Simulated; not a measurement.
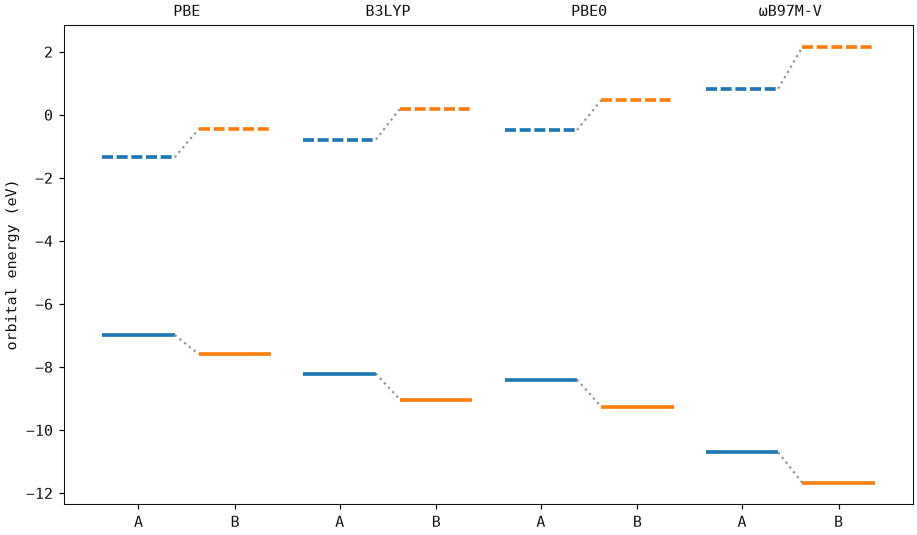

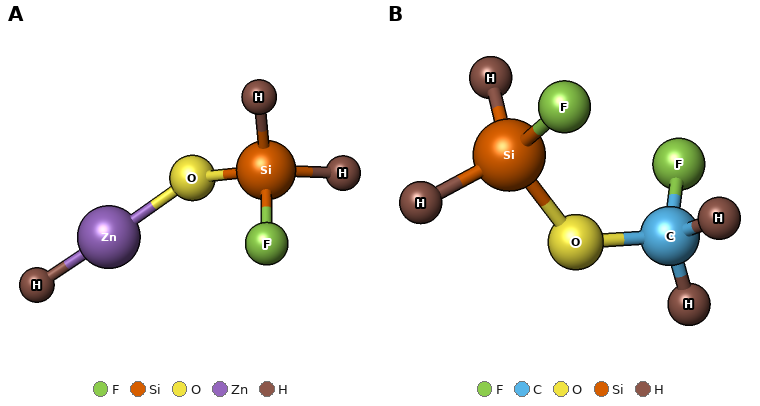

One change: A, ZnSiH₃OF (SMILES F[SiH2][O][ZnH]), becomes B, CH₄F₂OSi (SMILES FCO[SiH2]F). ZnH on O is replaced by CH₂F (bound through C). HOMO (solid) and LUMO (dashed) computed in def2-TZVPP at PBE0-D4/def2-TZVP geometries, both minima by their frequencies, gas phase. Empty levels above zero depend strongly on the basis.

### What does the change do to HOMO and LUMO?

PBE: the HOMO falls by 0.61 eV, the LUMO rises by 0.91 eV, and the separation goes from 5.63 to 7.15 eV. B3LYP: the HOMO falls by 0.83 eV, the LUMO rises by 0.98 eV, and the separation goes from 7.42 to 9.23 eV. PBE0: the HOMO falls by 0.86 eV, the LUMO rises by 0.94 eV, and the separation goes from 7.92 to 9.72 eV. ωB97M-V: the HOMO falls by 0.96 eV, the LUMO rises by 1.31 eV, and the separation goes from 11.54 to 13.82 eV.

### Do the functionals agree on the effect?

They agree on the direction for both levels; the HOMO shift lies between −0.96 and −0.61 eV and the LUMO shift between 0.91 and 1.31 eV, while the separations themselves differ by up to 6.7 eV between functionals.

Known limits of this run: one conformer of each flexible molecule.
